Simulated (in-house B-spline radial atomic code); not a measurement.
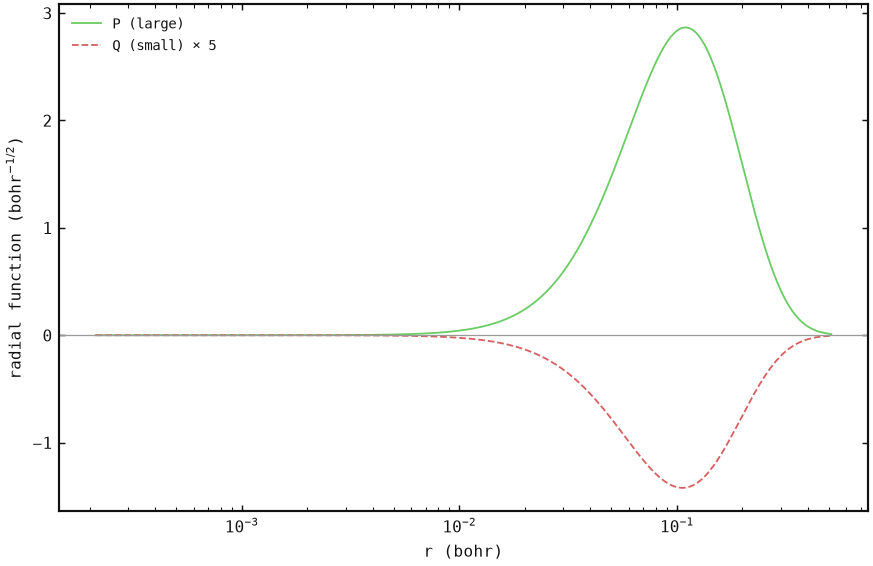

The plutonium ion Pu⁶⁷⁺ in the configuration [He] 2s2 2p5 3s2 3p6 3d10 (2p1/2: 2, 2p3/2: 3). Level of theory: Dirac-Hartree-Fock, average of configuration, Fermi nucleus, basis-set limit. Computed with an in-house B-spline radial code.

```
Z = 94
electrons = 27.0
configuration = 1s2 2s2 2p-2 2p+3 3s2 3p6 3d10
hamiltonian = dirac
method = hf
spin_polarised = False
nucleus = fermi
rms_radius = 5.8948
mass_number = 244
atomic_mass = 244.064204401
speed_of_light = 137.035999084
```

The plot shows the large and small radial components of one occupied spinor.

Which spinor (n, l, j) is it?

It is 3d5/2. The spinor has κ = −3: the large component has l = 2 and 0 radial nodes, the small one has l = 3. The small component carries 0.96 % of the norm; ⟨r⟩ = 0.131 bohr and the eigenvalue is −8049 eV. The nodes of P give n − l − 1 and its extent picks the shell; Q has as many nodes as P for κ < 0 and one more for κ > 0.

Time and hardware: the run behind this took 0.34 s of wall time on one thread (processor not recorded).
